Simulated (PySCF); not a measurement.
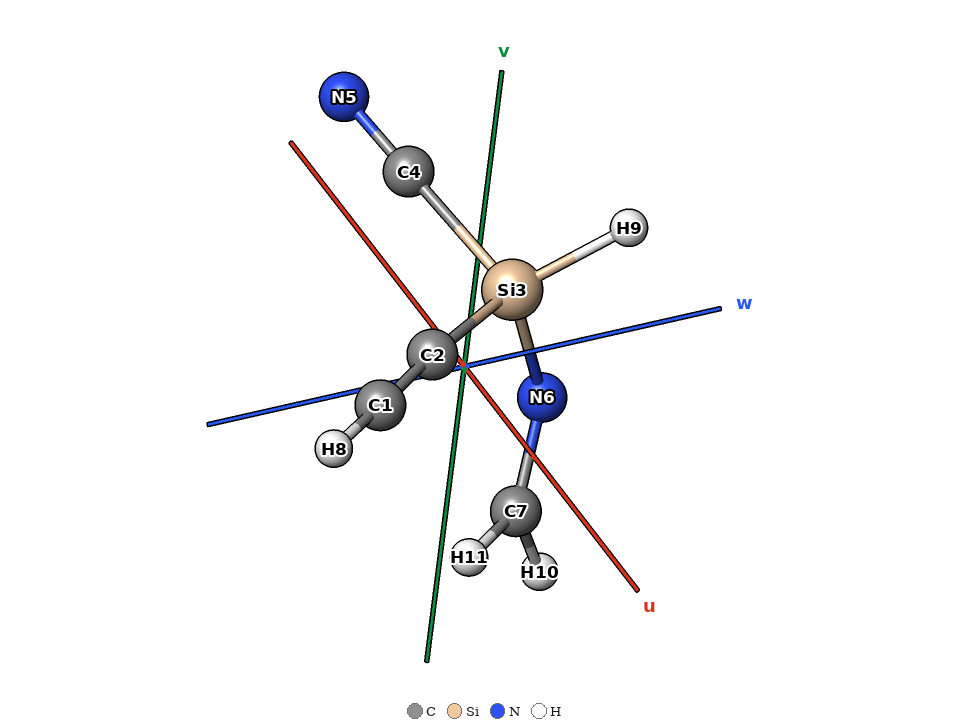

The lines u, v and w are the principal axes of the static dipole polarisability. The geometry was computed by an optimisation with PBE0-D3(BJ)/def2-SVP. No frequency run is at hand to confirm it as a minimum. Method: CAM-B3LYP/def2-SVPD (PySCF 2.14.0).

Question. Along which axis is the molecule most polarisable, and along which least?

Answer. Most along v (close to the long direction C1···N5), least along w.

Question. Give the three principal values.

Answer. u 81.6, v 93.3, w 62.3 bohr³; mean 79.1, anisotropy 27.1 bohr³.

The TDDFT CAM-B3LYP/def2-SVPD run behind this (11 atoms in its input) took 2.2 min of wall time on one thread of Arm Neoverse V2, with a peak memory of 0.92 GiB. The host was shared, so the time is rough.
